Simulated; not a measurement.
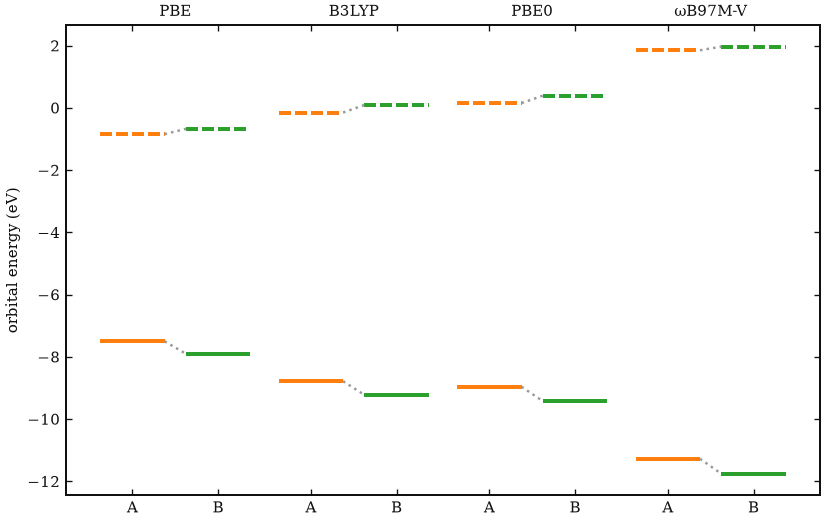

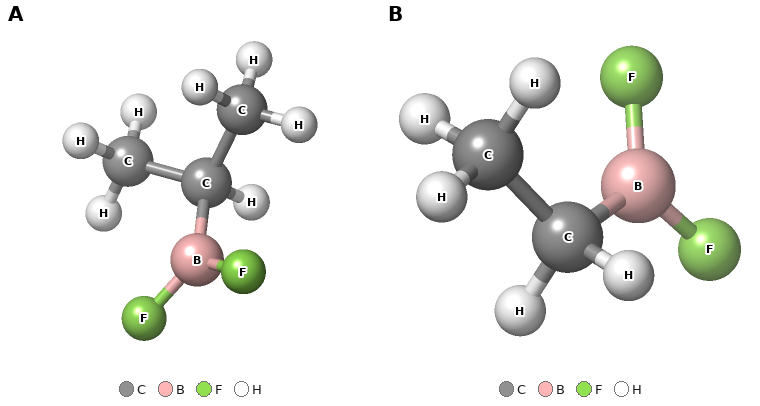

One change: A, C₃H₇BF₂ (SMILES CC(C)B(F)F), becomes B, C₂H₅BF₂ (SMILES CCB(F)F). CH₃ on C is replaced by H. HOMO (solid) and LUMO (dashed) computed in def2-TZVPP at PBE0-D4/def2-TZVP geometries, both minima by their frequencies, gas phase. Empty levels above zero depend strongly on the basis.

**What does the change do to HOMO and LUMO?**

PBE: the HOMO falls by 0.40 eV, the LUMO rises by 0.17 eV, and the separation goes from 6.66 to 7.23 eV. B3LYP: the HOMO falls by 0.44 eV, the LUMO rises by 0.24 eV, and the separation goes from 8.63 to 9.32 eV. PBE0: the HOMO falls by 0.46 eV, the LUMO rises by 0.24 eV, and the separation goes from 9.12 to 9.82 eV. ωB97M-V: the HOMO falls by 0.48 eV, the LUMO rises by 0.12 eV, and the separation goes from 13.13 to 13.73 eV.

**Do the functionals agree on the effect?**

They agree on the direction for both levels; the HOMO shift lies between −0.48 and −0.40 eV and the LUMO shift between 0.12 and 0.24 eV, while the separations themselves differ by up to 6.5 eV between functionals.

Caveats: one conformer of each flexible molecule.
